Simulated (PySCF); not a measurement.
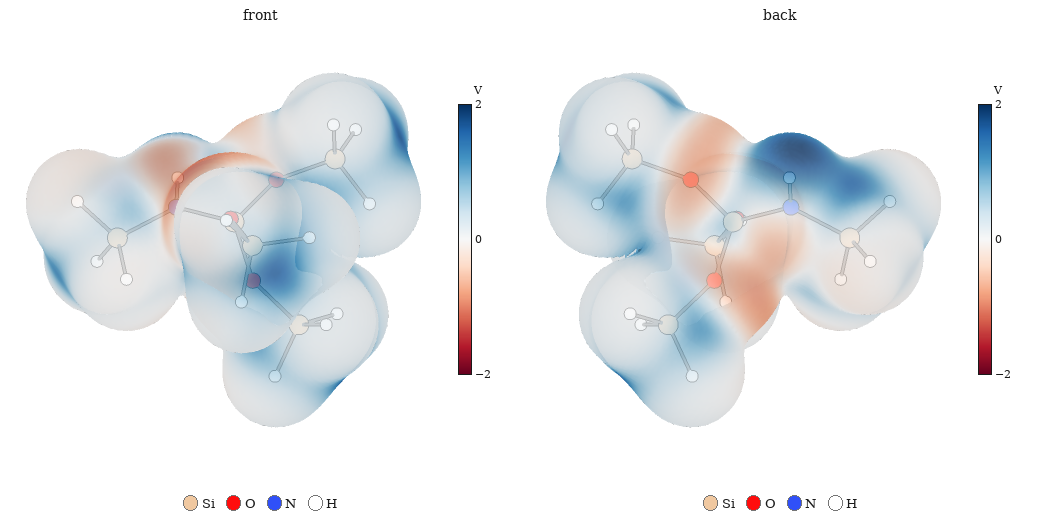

*H13NO3Si5. The electrostatic potential painted on the density surface at 0.002 e/bohr³, seen from the front and from behind; red is negative and blue positive.*

Geometry: PBE0-D3(BJ)/def2-SVP.

Theory: PBE0/pcSseg-1, SCF density, gas phase, non-relativistic in PySCF.

The calculation's input:

```
{"job": {"kind": "nmr", "xc": "PBE0", "basis": "pcSseg-1"}, "charge": 0, "multiplicity": 1}
Si     0.341905    -1.748952     1.978376
O      0.173409    -0.210584     1.380025
Si    -0.036010     0.651306    -0.006706
O      1.419092     1.186612    -0.559812
Si     2.962855     0.607586    -0.766839
O     -0.711642    -0.365007    -1.108368
Si    -0.559218    -1.689518    -2.090613
N     -1.009124     2.023687     0.262609
Si    -2.634277     2.062421     0.887228
H      0.416934    -1.667713     3.463242
H      1.594981    -2.368631     1.448517
H     -0.822175    -2.595930     1.579994
H      3.693731     1.541347    -1.667224
H      2.915803    -0.752486    -1.388512
H      3.668730     0.515437     0.544764
H      0.153650    -2.786294    -1.365607
H     -1.920171    -2.154640    -2.477764
H      0.217551    -1.335230    -3.315224
H     -0.577005     2.902283    -0.007798
H     -2.728108     2.877980     2.137305
H     -3.598981     2.639194    -0.099590
H     -3.016365     0.652118     1.186234
```

Run with:

```sh
OMP_NUM_THREADS=1 python cluster_run.py task.json out
```

> Which sites attract a positive test charge, and which a negative one?

A positive charge is drawn to the negative regions and a negative charge to the positive ones. The most negative region (about −1.0 V) lies over O2, the most positive (about +1.7 V) over Si3, Si5 and H19. O2 is a likely acceptor of a hydrogen bond.

Run time: the PBE0/pcSseg-1 NMR shielding run behind this (22 atoms in its input) took 82 s of wall time on one thread of Arm Neoverse V1, with a peak memory of 1.6 GiB. The host was shared with other jobs.
